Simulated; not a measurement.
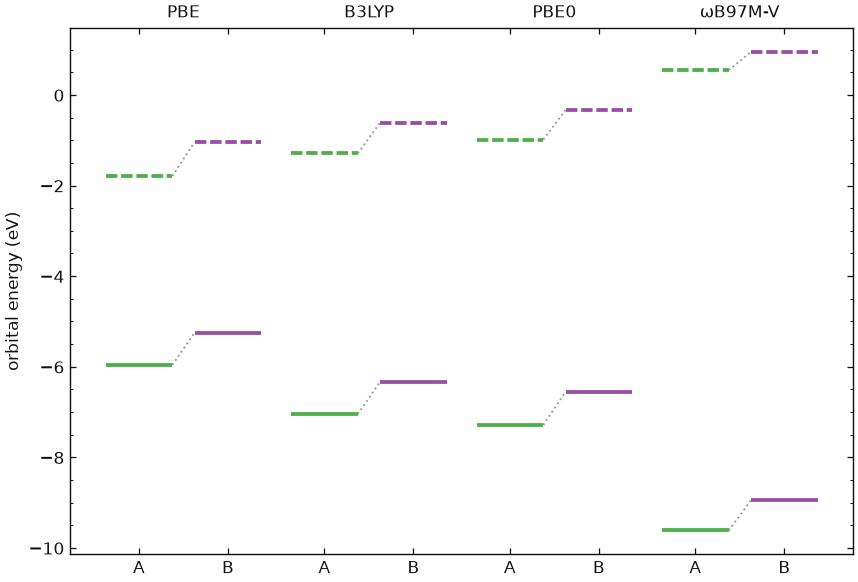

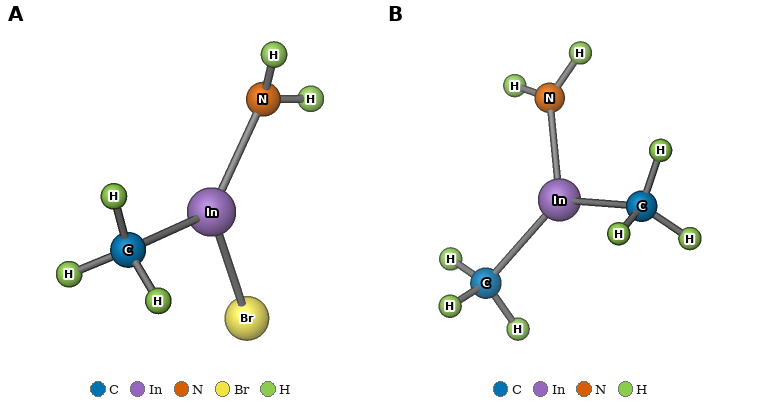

One change: A, CH₅BrInN (SMILES [CH3][In]([NH2])[Br]), becomes B, C₂H₈InN (SMILES [CH3][In]([CH3])[NH2]). Br on In is replaced by CH₃. HOMO (solid) and LUMO (dashed) computed in def2-TZVPP at PBE0-D4/def2-TZVP geometries, both minima by their frequencies, gas phase. Empty levels above zero depend strongly on the basis.

### What does the change do to HOMO and LUMO?

PBE: the HOMO rises by 0.71 eV, the LUMO rises by 0.75 eV, and the separation goes from 4.17 to 4.21 eV. B3LYP: the HOMO rises by 0.71 eV, the LUMO rises by 0.68 eV, and the separation goes from 5.76 to 5.72 eV. PBE0: the HOMO rises by 0.74 eV, the LUMO rises by 0.65 eV, and the separation goes from 6.30 to 6.22 eV. ωB97M-V: the HOMO rises by 0.66 eV, the LUMO rises by 0.41 eV, and the separation goes from 10.16 to 9.90 eV.

### Do the functionals agree on the effect?

They agree on the direction for both levels; the HOMO shift lies between 0.66 and 0.74 eV and the LUMO shift between 0.41 and 0.75 eV, while the separations themselves differ by up to 6.0 eV between functionals.

Caveats: core potentials past krypton; spin-orbit coupling is left out, and with In it can shift these values.
